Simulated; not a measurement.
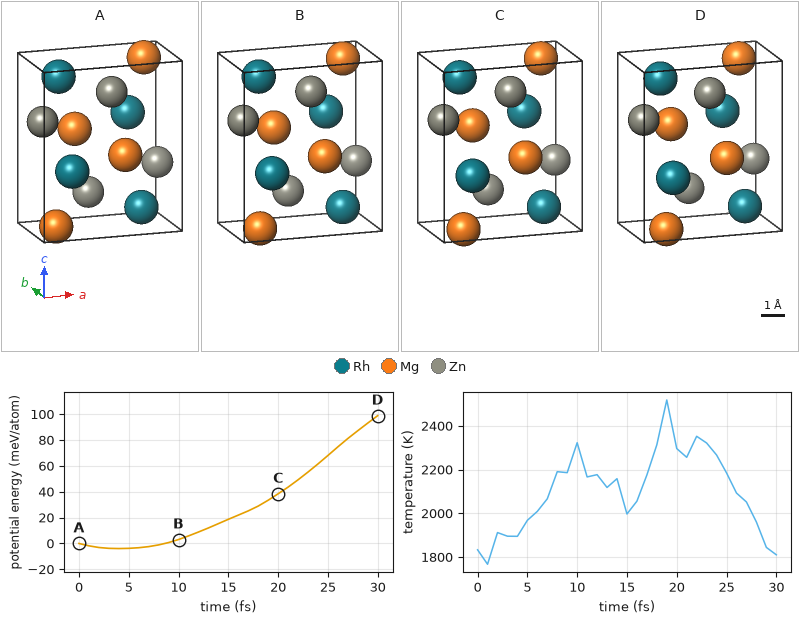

A Born-Oppenheimer molecular dynamics run of a 12-atom cell of MgZnRh, 30 fs long. Frames (A at 0 fs, B at 10 fs, C at 20 fs, D at 30 fs) and the history of the run. Style: spheres-only. Shown: the simulation cell, slightly off an axis.

Level of theory: DFT, PAW plane waves, PBE. Run with plane-wave cutoff 420 eV; k-point mesh 2 × 4 × 2; Fermi-Dirac smearing 0.1 eV; Langevin thermostat (NVT); set temperature 2000 K; time step 1 fs.

Q: What happens in this trajectory?

A: Root-mean-square distances from the starting positions over the second half, with the common drift of all atoms taken out: Mg 0.26 Å, Zn 0.19 Å, Rh 0.18 Å. The run lasts only 30 fs, too short to tell vibration from diffusion. Over the second half the temperature averages 2156 K (spread ±189 K). The potential energy is still drifting at the end, so the run hasn't reached equilibrium. The potential energy in the second half lies on average 55.0 meV per atom above the first frame.

Limits of the set-up: the k-point mesh is coarse for a cell with partly filled bands.

Timing: the run behind this (12 atoms in its input) took 6.8 min of wall time on 2 threads of Arm Neoverse N1, with a peak memory of 0.65 GiB. Command: `dft run input.yaml --threads 2 --pin off --max-ram 2560MiB --backend cpu --events-out ev --progress --plain --runs-dir out`. The host was shared with other jobs. The program was a development build.
